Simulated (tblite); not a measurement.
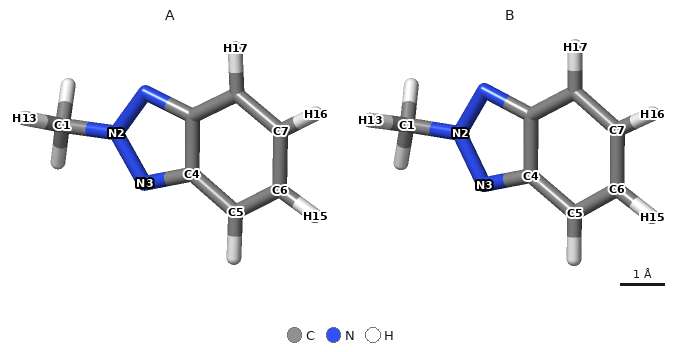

Two geometries of C₇H₇N₃, drawn at one scale. One is the start of a relaxation, the other its converged end. Style: stick. Shown at a tilt.

Method: GFN2-xTB geometry optimisation, gas phase in tblite. 

### Which one is relaxed?

Structure B is the relaxed one. After 28 geometry steps the energy has fallen by 57.3 kJ/mol. An H atom moves most after the best rigid fit: 0.16 Å. By element the largest moves are H 0.16 Å, C 0.11 Å, N 0.08 Å. Some distances before and after: C–C 1.370 → 1.430 Å, C–N 1.472 → 1.431 Å, C–H 1.126 → 1.089 Å, C–N 1.371 → 1.344 Å. Among the angles between lasting bonds that change: N–N–N 108.4° → 117.3°, C–N–N 127.7° → 121.5°, N–N–C 110.2° → 104.1°. The run took 0.16 s on 1 thread of Arm Neoverse V2, with other jobs on the host.
